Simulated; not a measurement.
# Li2Sc (built on the sites of a database entry of ScCu2): phonon inputs changed

Wanted: the effect of changed and faulty phonon settings on Li2Sc (built on the sites of a database entry of ScCu2).

Main program and level: unnamed code; DFT PBEsol, scalar-relativistic, plane waves, PAW.

The structure was built from a prototype and need not be the compound's stable phase.

### 1. The starting structure

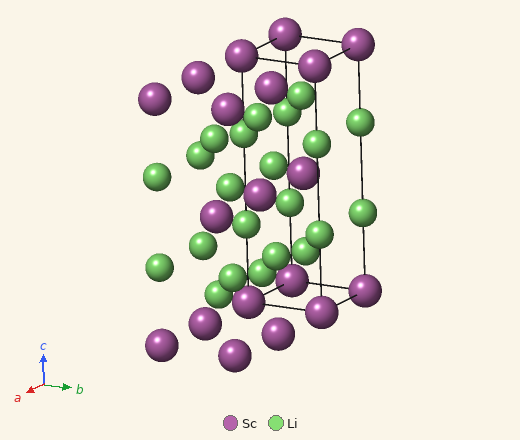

Start, viewed slightly off an axis; scandium purple, lithium green. 3×1×1 cells are drawn. This picture shows the conventional cell, with its axes. Some periodic images of atoms are drawn too.

### 2. Linear response at the zone centre

The cell comes from relaxations at this level that are not shown. The zone centre comes first: it holds the modes that light can see, as far as symmetry allows. No field response is asked, since the mesh shows no gap.

input.yaml

```yaml
crystal:
  lattice:
    - [-1.704116303, 1.704116303, 5.1417769787]
    - [1.704116303, -1.704116303, 5.1417769787]
    - [1.704116303, 1.704116303, -5.1417769787]
  atoms:
    - { symbol: Sc, position: [0.0, 0.0, 0.0] }
    - { symbol: Li, position: [0.6838919087, 0.6838919087, 0.0] }
    - { symbol: Li, position: [0.3161080913, 0.3161080913, 0.0] }
kpoints:
  mp_grid: { grid: [20, 20, 20] }
hamiltonian:
  xc: pbesol
scf:
  occupations: { method: methfessel_paxton, width: 0.2 }
output:
  eigenvalues: true
phonons:
  method: dfpt
```

On the command line:

```sh
> dft run input.yaml --threads 8 --pin off --max-ram 14336MiB --backend cpu --events-out ev --progress --plain --runs-dir out
```

Numbers of over 12 decimals in the logs are rounded to 6 here.

The program printed:

```text
zone centre: on kpoints.mp_grid the ground state, and the responses unless they are solved on pairs of k-points, stand on 1166 of the mesh's 8000 k-points, reduced under 4 symmetry operations, with k and −k counted as one. Each operation leaves every solved displacement unchanged or reverses it
Engine: dft, aarch64-unknown-linux-gnu
Pseudopotentials: kind: paw
Pseudopotential: Sc, paw, valence charge 11, recommended cutoff 420 eV (normal), Sc.paw
Pseudopotential: Li, paw, valence charge 3, recommended cutoff 420 eV (normal), Li.paw
Functional definition: PBEsol
  exchange = pbesol_x
  correlation = pbesol_c
Crystal: 3 atoms, lattice volume = 59.727 Å³
Basis set: ecut = 420 eV, 1177 PW (Γ), exchange–correlation on 80×80×80 points (8 copies of the dense FFT grid, shifted against one another)
Bands: 13, of which v1, the nominal top of the filled ones, is band 9 counted from 1 (8 counted from 0)
Symmetry: 16 space group operations
k-points: 1166 of 8000 (irreducible under 4 space group operations, time reversal used)
Non-local potential: Sc, projectors of the file, l = 0: 3, l = 1: 2, l = 2: 3, l = 3: 1
Non-local potential: Li, projectors of the file, l = 0: 3, l = 1: 2, l = 2: 1
PAW form: soft (Blöchl's): semilocal exchange-correlation on the pseudo side does not see the compensation charge
PAW frozen core: Sc, regenerated for the run's functional, and the local potential with it (the file was generated under x = pbe(κ = 0.804, μ = 0.219515), c = pbe(β = 0.066725))
PAW one-centre angular grid: Sc, 590 points (default); XC on 64 Gauss nodes
PAW one-centre angular grid: Li, 110 points (default); XC on 64 Gauss nodes
Initial density: superposition of atomic densities (neutral atoms: chi_scale 0, normalization atom), corrected by the library's trained network
Initial wavefunctions: pseudopotential atomic-orbital guess
Functional: x = pbesol(κ = 0.804, μ = 0.123457), c = pbesol(β = 0.046)
SCF iter   1: F=—  HF=-2516.799939 eV  |F-HF|=—  |Δ(HF+E_count)|=         —  Δρ=4.53e-3  dr2=2.24e-2  ethr=1.77e-3  ⟨swp⟩=3.8  Hψ=62527  notcnv=0
preconditioner: auto → Kerker (q_TF=auto, 2.213 Å⁻¹)  [metal: Δε(μ)=0.001 eV  Ē_g=2.666 eV  σ=0.200 eV  W_gap=0.00  n_scr=10 (ndim 8)  ℏωp=10.7 eV  f_vac=0.000  D(μ)=2.32/eV (n_scr^D=24)]
SCF iter   2: F=—  HF=-2516.795098 eV  |F-HF|=—  |Δ(HF+E_count)|=   4.84e-3  S|Δr|=    0.00e0  Δρ=1.23e-3  dr2=8.44e-4  ethr=1.32e-4  ⟨swp⟩=1.0  Hψ=24486  notcnv=0
SCF iter   3: F=—  HF=-2516.794828 eV  |F-HF|=—  |Δ(HF+E_count)|=   2.70e-4  S|Δr|=    0.00e0  Δρ=5.70e-4  dr2=2.57e-4  ethr=4.96e-6  ⟨swp⟩=2.2  Hψ=19222  notcnv=0
SCF iter   4: F=—  HF=-2516.794778 eV  |F-HF|=—  |Δ(HF+E_count)|=   5.00e-5  S|Δr|=    0.00e0  Δρ=1.41e-4  dr2=2.13e-5  ethr=1.51e-6  ⟨swp⟩=2.1  Hψ=23953  notcnv=0
SCF iter   5: F=—  HF=-2516.794772 eV  |F-HF|=—  |Δ(HF+E_count)|=   5.63e-6  S|Δr|=    0.00e0  Δρ=2.11e-5  dr2=3.06e-7  ethr=1.25e-7  ⟨swp⟩=2.0  Hψ=17217  notcnv=0
SCF iter   6: F=—  HF=-2516.794774 eV  |F-HF|=—  |Δ(HF+E_count)|=   1.79e-6  S|Δr|=    0.00e0  Δρ=6.54e-6  dr2=2.78e-8  ethr=1.80e-9  ⟨swp⟩=2.0  Hψ=17699  notcnv=0
SCF iter   7: F=—  HF=-2516.794774 eV  |F-HF|=—  |Δ(HF+E_count)|=   1.18e-9  S|Δr|=    0.00e0  Δρ=1.34e-6  dr2=2.09e-9  ethr=1.64e-10  ⟨swp⟩=2.9  Hψ=27893  notcnv=0
SCF iter   8: F=—  HF=-2516.794774 eV  |F-HF|=—  |Δ(HF+E_count)|=  1.41e-10  S|Δr|=    0.00e0  Δρ=2.91e-7  dr2=9.59e-11  ethr=1.23e-11  ⟨swp⟩=1.7  Hψ=16199  notcnv=0
SCF iter   9: F=-2516.794774 eV  HF=-2516.794774 eV  |F-HF|=4.09e-12  |Δ(HF+E_count)|=  1.00e-11  S|Δr|=    0.00e0  Δρ=7.99e-8  dr2=6.21e-12  ethr=1.00e-12  ⟨swp⟩=4.5  Hψ=52516  notcnv=0
SCF 1 converged in 9 iterations: F = -2516.794774 eV  dr2 = 6.21e-12
  greatest PAW one-centre occupation: 1.000 electrons in one spin orbital (limit 2), on the Li atom at site 2 (counted from 0), in its partial waves of l = 0
DFPT response loops at Γ: preconditioner auto → Kerker (q_TF=auto, 2.213 Å⁻¹) (partly filled bands, converged f_vac=0.000); β = 1.00, the filter's whole step (`scf.mixing.beta` (0.50) is not read by the response loops under this deck's `scf.mixing.preconditioner`; to damp them name `kerker` or `kerker_dos`, under which they read `scf.mixing.beta`, and type it under 1.00, their step now; both keys bind the ground state too); Broyden in place of MSR1
SCF converged after 9 iterations
Stability not checked: this state was not tested for a lower state beside it, because cold or Methfessel-Paxton smearing, or corrected tetrahedra, fill the levels in a way that the test cannot read (fill_not_monotonic; see scf.lower_state_search)
Free energy (F): -2516.794774 eV
Harris-Foulkes:  -2516.794774 eV  (|F-HF|=4.09e-12)
Internal energy: -2516.800467 eV  (E = F + TS)
E sigma→0 (E₀):  -2516.796197 eV
Entropy (-TS):   0.005693 eV (1.898 meV/atom)
Fermi energy:    4.649688 eV
--- Per-component energies (eV) ---
  E_band       = -379.687361
  E_kinetic    = 302.140624
  E_local      = -1279.385284  (includes V_loc(G=0)·N_el)
  E_nonlocal   = 18.320353
  E_hartree    = 435.777214
  E_xc         = -122.547533
  E_vxc        = -153.384484  (∫ρ·V_xc dr)
  E_paw        = -971.141053  (= ΣΔE_a)
  E_vpaw       = -138.933110  (= ΣTr[D̂ρ^β])
  E_aug_tail   = 0.000031  (compensation charges beyond the density's cutoff)
  E_ewald      = -900.093843
  E_core_change = 0.129025  (= ΣΔE_core)
  E_smearing   = 0.005693  (= −TS)
  E_closure    = -0.000000  (closes the sum)
  Σ components = -2516.794774   (vs F -2516.794774, Δ=0.00e0)
--- Band table (eV; the first three rows and the last of 1166) ---
  k-point 0: bands = [... 5 lower, -23.8987, 0.2574, 3.6834, 4.7136, 5.2029, 6.3700, 6.3700, 7.2046]
  k-point 1: bands = [... 5 lower, -23.9016, 0.3193, 3.7302, 4.7393, 5.1653, 6.3038, 6.4433, 7.1437]
  k-point 2: bands = [... 5 lower, -23.9101, 0.5029, 3.8668, 4.8169, 5.0809, 6.1131, 6.6337, 6.9620]
  k-point 1165: bands = [... 5 lower, -23.8987, 0.9558, 2.1525, 4.6735, 5.3738, 6.5602, 6.5602, 7.2072]
--- Phonons (Γ-DFPT): 4 representative perturbations + reference, on 1166 of 8000 k-points (Σ response iterations 12) ---
  k mesh reduced under 4 symmetry operations, with k and −k counted as one. Each operation leaves every solved displacement unchanged or reverses it
  ASR residual: 1.185e-4 → 0.000e0 eV/Å²; symmetrization residual: 4.801e-7 eV/Å²
  ASR residual per site (eV/Å²): 1.18e-4 8.24e-6 8.24e-6
  Γ frequencies (cm⁻¹): 0.00 0.00 0.00 234.23 234.23 242.27 327.23 373.64 373.64
  non-analytic LO–TO correction: not included (Born effective charges unavailable; polar crystals: no LO–TO splitting at Γ)
```

It took 2.4 min on 8 threads of Arm Neoverse N1, shared host; peak memory 3.1 GiB.

In the SCF lines HF is the Harris–Foulkes energy and dr2 the Hartree energy of the density residual, in eV; the loop may stop once dr2 is under the threshold and the program's other checks hold. Hψ counts applications of the Hamiltonian.

This step gave:

```
volume per atom                                         : 19.91 Å³
gap on the k-mesh                                       : 0 eV
sum-rule residual before enforcement                    : 1.18e-4 eV/Å²
point group                                             : 4/mmm
highest optical mode at the zone centre (no LO-TO term) : 373.6 cm⁻¹
lowest optical zone-centre mode                         : 234.2 cm⁻¹
```

Patterns of degenerate modes are one choice out of their space. Modes at Γ, with each element's share of the kinetic energy:

| mode | frequency (cm⁻¹) | symmetry | Sc % | Li % |
| --- | --- | --- | --- | --- |
| 1 | 0.0 | acoustic | 76 | 24 |
| 2 | 0.0 | acoustic | 76 | 24 |
| 3 | 0.0 | acoustic | 76 | 24 |
| 4 | 234.2 | Eu | 24 | 76 |
| 5 | 234.2 | Eu | 24 | 76 |
| 6 | 242.3 | A2u | 24 | 76 |
| 7 | 327.2 | A1g | 0 | 100 |
| 8 | 373.6 | Eg | 0 | 100 |
| 9 | 373.6 | Eg | 0 | 100 |

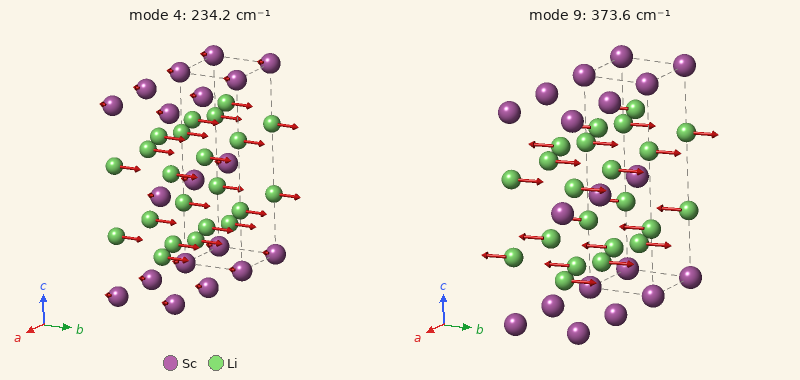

Displacement patterns of modes 4 and 9 at Γ; arrows are exaggerated. 3×1×1 conventional cells are drawn. Some periodic images of atoms are drawn too.

Before it was imposed, the acoustic sum rule was missed by 1.2e-4 eV/Å². Small misses are needed for a sound result but don't prove that mesh and cutoff are converged. The lowest optical mode is real, 234 cm⁻¹.

### 3. Response at finite wavevector

Stability and thermal properties need the whole zone. Linear response on a 2×2×2 q mesh gives force constants as far as a supercell of that size would.

Edit input.yaml of step 2 so:

```diff
@@ -19 +19,10 @@
   method: dfpt
+  qmesh: [2, 2, 2]
+  temperatures: { t_max: 1000, t_step: 50 }
+  qpath:
+    path:
+      - [[0.0, 0.0, 0.0], [0.0, 0.0, 0.5], [0.25, 0.25, 0.25], [0.0, 0.5, 0.0], [0.0, 0.0, 0.0], [0.5, 0.5, -0.5], [0.27746073, 0.72253927, -0.27746073]]
+      - [[-0.27746073, 0.27746073, 0.27746073], [0.0, 0.0, 0.0]]
+      - [[0.0, 0.0, 0.5], [-0.05492145, 0.05492145, 0.5]]
+      - [[0.5, 0.5, -0.05492145], [0.5, 0.5, -0.5]]
+    npoints: 10
```

The program printed:

```text
[...]
Crystal: 3 atoms, lattice volume = 59.727 Å³
Basis set: ecut = 420 eV, 1177 PW (Γ), exchange–correlation on 80×80×80 points (8 copies of the dense FFT grid, shifted against one another)
Bands: 13, of which v1, the nominal top of the filled ones, is band 9 counted from 1 (8 counted from 0)
Symmetry: 16 space group operations
k-points: 641 of 8000
[...]
SCF iter   1: F=—  HF=-2516.799936 eV  |F-HF|=—  |Δ(HF+E_count)|=         —  Δρ=4.53e-3  dr2=2.24e-2  ethr=1.77e-3  ⟨swp⟩=3.8  Hψ=34351  notcnv=0
[...]
SCF iter   9: F=-2516.794774 eV  HF=-2516.794774 eV  |F-HF|=4.09e-12  |Δ(HF+E_count)|=  9.09e-12  S|Δr|=    0.00e0  Δρ=8.01e-8  dr2=6.24e-12  ethr=1.00e-12  ⟨swp⟩=4.5  Hψ=28826  notcnv=0
SCF 1 converged in 9 iterations: F = -2516.794774 eV  dr2 = 6.24e-12
[...]
phonons: the bands overlap, so this run is a metal and interpolates without the dipole-dipole term. If the crystal is really an insulator or semiconductor, its LO-TO splitting is missing
NSCF: frozen V_eff on 641 k-points
[...]
DFPT response loops at q = (0, 0, 0) (fractional): preconditioner auto → Kerker (q_TF=auto, 2.213 Å⁻¹) (partly filled bands, converged f_vac=0.000); β = 1.00, the filter's whole step (`scf.mixing.beta` (0.50) is not read by the response loops under this deck's `scf.mixing.preconditioner`; to damp them name `kerker` or `kerker_dos`, under which they read `scf.mixing.beta`, and type it under 1.00, their step now; both keys bind the ground state too); Broyden in place of MSR1
[...]
SCF converged after 9 iterations
[...]
Free energy (F): -2516.794774 eV
[...]
Internal energy: -2516.800467 eV  (E = F + TS)
E sigma→0 (E₀):  -2516.796197 eV
Entropy (-TS):   0.005693 eV (1.898 meV/atom)
Fermi energy:    4.649688 eV
[...]
--- Band table (eV; the first three rows and the last of 641) ---
  k-point 0: bands = [... 5 lower, -23.8987, 0.2574, 3.6834, 4.7136, 5.2029, 6.3700, 6.3700, 7.2046]
  k-point 1: bands = [... 5 lower, -23.9016, 0.3193, 3.7302, 4.7393, 5.1653, 6.3038, 6.4433, 7.1437]
  k-point 2: bands = [... 5 lower, -23.9101, 0.5029, 3.8668, 4.8169, 5.0809, 6.1131, 6.6337, 6.9620]
  k-point 640: bands = [... 5 lower, -23.8987, 0.9558, 2.1525, 4.6735, 5.3738, 6.5602, 6.5602, 7.2072]
--- Phonons (Γ-DFPT): 4 representative perturbations + reference (Σ response iterations 12) ---
  ASR residual: 1.310e-4 → 0.000e0 eV/Å²; symmetrization residual: 3.544e-7 eV/Å²
  ASR residual per site (eV/Å²): 1.31e-4 8.13e-6 8.13e-6
  Γ frequencies (cm⁻¹): 0.00 0.00 0.00 234.23 234.23 242.27 327.23 373.64 373.64
--- Phonons (arbitrary-q DFPT): 4 irreducible q on the 2×2×2 mesh ---
  q = [0.0000, 0.0000, 0.0000] (star 1, of the zone-centre solve; hermiticity 3.06e-7, symmetrization 1.27e-13): -0.00 0.00 0.00 234.23 234.23 242.27 327.23 373.64 373.64
  q = [0.0000, 0.0000, -0.5000] (star 2, 4 solved perturbations in 6556 linear systems a pass and spin channel, the states on 2112 of 8000 k-point pairs; hermiticity 2.37e-7, symmetrization 3.70e-13): 111.52 112.42 163.39 214.73 246.01 301.00 330.87 362.98 367.60
  q = [0.0000, -0.5000, 0.0000] (star 4, 6 solved perturbations on 2112 of 8000 k-point pairs; hermiticity 6.68e-7, symmetrization 1.72e-13): 85.20 97.24 119.50 233.84 237.74 305.06 313.23 356.99 362.86
[...]
sum rule: each row above includes the acoustic sum rule's correction from the zone centre's row sums; it moved no ω² by more than (0.89 cm⁻¹)²
  mesh force constants: q→R imaginary residual 1.19e-17; ASR residual 1.310e-4 → 0.000e0 eV/Å²; symmetrization residual 1.776e-15 eV/Å²
  interpolated dispersion: 94 rows × 9 modes
  density of states and harmonic sums: on the 20×20×26 q-mesh, interpolated from the force constants of a 2×2×2 supercell (no non-analytic term)
  largest difference from the sums on the solved wave vectors: F 7.96e-2 eV, S 1.12e-4 and C_V 3.23e-5 eV/K
  zero-point energy: 0.131003 eV/cell   skipped modes (ω ≤ 0): 3   left out of the sums: 3.21e-5 of the cell's modes: C_V's classical limit lies that fraction below 3 k_B per atom; for a crystal, a wire or a layer, F and S can be off by more, and a phonons.interpolated_qmesh denser along its periods is the remedy for the sampling
```

Elapsed: 12 min, on 8 threads; peak memory 4.1 GiB.

This step gave:

| Quantity | Value |
| --- | --- |
| sum-rule residual before enforcement | 1.31e-4 eV/Å² |
| lowest frequency on the path | 0 cm⁻¹ |
| highest frequency on the path or at a solved wavevector | 385.6 cm⁻¹ |
| mean frequency | 234.8 cm⁻¹ |
| Debye temperature (second moment) | 479 K |
| logarithmic mean frequency | 204.7 cm⁻¹ |
| lowest mode on the q mesh (acoustic modes at Γ apart) | 83.41 cm⁻¹ |
| zero-point energy per atom | 43.67 meV |
| heat capacity at 300 K | 22.10 J/(mol atoms K) |
| vibrational entropy at 300 K | 26.91 J/(mol atoms K) |
| edges of the widest gap between branches, on path and mesh | 163.4, 213.9 cm⁻¹ |

Frequencies (cm⁻¹) solved at each irreducible wavevector; negative means imaginary. Frequencies by wavevector, by row:

| q in reciprocal lattice units | star | mode 1 | mode 2 | mode 3 | mode 4 | mode 5 | mode 6 | mode 7 | mode 8 | mode 9 |
| --- | --- | --- | --- | --- | --- | --- | --- | --- | --- | --- |
| 0 0 0 | 1 | 0 | 0 | 0 | 234.2 | 234.2 | 242.3 | 327.2 | 373.6 | 373.6 |
| 0 0 -0.5 | 2 | 111.5 | 112.4 | 163.4 | 214.7 | 246 | 301 | 330.9 | 363 | 367.6 |
| 0 -0.5 0 | 4 | 85.2 | 97.2 | 119.5 | 233.8 | 237.7 | 305.1 | 313.2 | 357 | 362.9 |
| -0.5 -0.5 -0.5 | 1 | 83.4 | 83.4 | 103.8 | 213.9 | 213.9 | 251.7 | 362.5 | 385.6 | 385.6 |

Symmetry leaves 4 wavevectors to solve. The lowest mode among them, the acoustic zeros apart, lies at q = (-0.5, -0.5, -0.5) and is real, 83.4 cm⁻¹.

(Part 1 of 2 ends here.)

[Logs are printed without paths, hosts, clocks, repeated set-up lines and the standing remarks that a program may print on its own settings, such as how far it seeks lower states.]

[Hosts, paths, dates, database ids (printed as entryN), source tags and the programs' standing remarks are cut or masked in the printed files.]
